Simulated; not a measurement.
# Electron bands of SnS₂

A single layer of SnS₂ with a hexagonal cell, 3.0 Å from its lowest to its highest nuclei, with a = 3.667 Å in the plane. The plot shows bands taken from a PBE calculation by the program (a plane-wave cutoff of 420 eV and 6 × 6 × 1 k-points). Dots are the computed points. Zero is the top of the valence band.

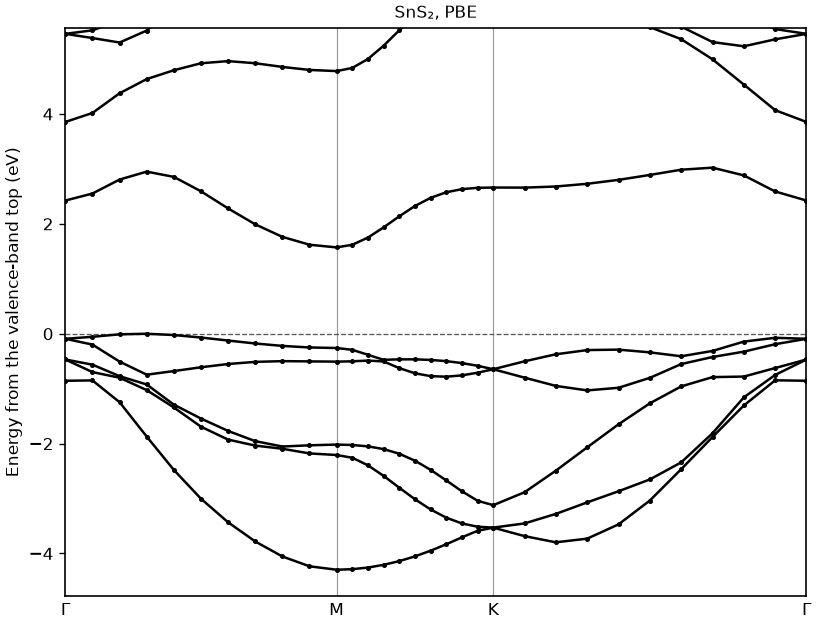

## Exercises

1. Where on the path does the valence band peak?
2. Where does the lowest empty state lie?
3. Is the gap on this path direct, and how large is it?

## Answers

1. Between Γ and M (about 30 % of the way from Γ).
2. At M.
3. Indirect, 1.57 eV; the smallest vertical gap is 1.83 eV.

Gaps from PBE tend to fall short of measured ones, often by a third or more. Spin–orbit coupling is left out.

Cost of the run (SCF and bands, PBE, SnS2, 3 atoms, k-mesh 6×6×1, cutoff 420 eV): 1.1 s of wall time on 4 threads of AMD EPYC 9R45 (Zen 5), shared host.
